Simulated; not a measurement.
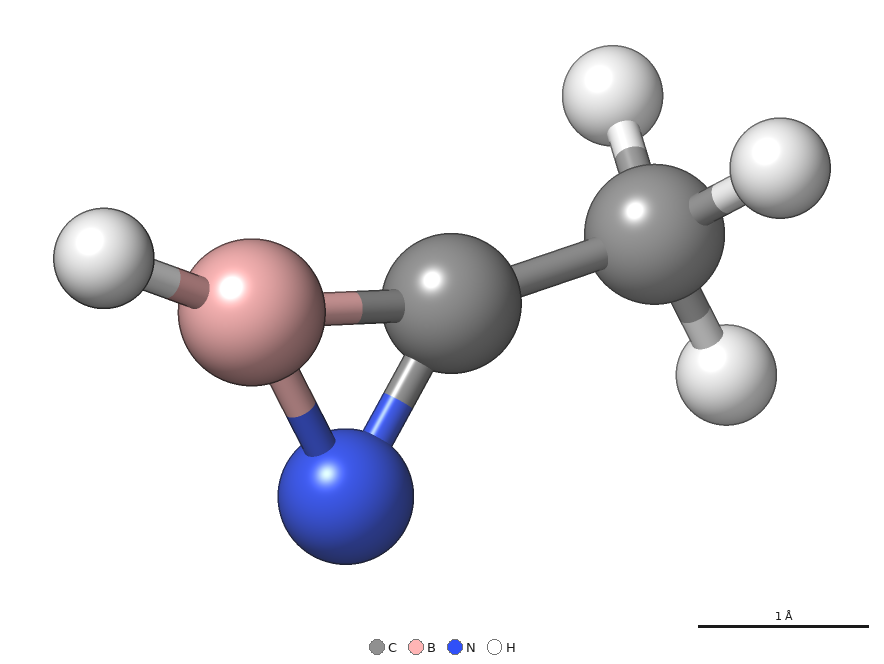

Ball-and-stick drawing of a structure. Every bond is drawn as one stick, whatever its order.

The geometry was computed by an optimisation with PBE0-D4/def2-TZVP. No frequency run is at hand to confirm it as a minimum.

**What is the molecular formula?**

C2H4BN, 8 atoms: 2 carbon, 4 hydrogen, 1 boron and 1 nitrogen.

**How many atoms are distinct by symmetry?**

7: 1 C, 1 C, 1 B, 1 N, 2 H, 1 H, 1 H.

**How many bonds of each kind are drawn?**

3 C–H, 1 C–C, 1 C–B, 1 B–N, 1 B–H, 1 C–N. Sticks follow a distance rule.

**Which point group does it belong to?**

Cs.

Cost: the PBE0-D4/def2-TZVP run behind this (8 atoms in its input) took 14 s on 2 threads of virtual AMD Turin. The host was shared, so the time is rough. The program was a development build.
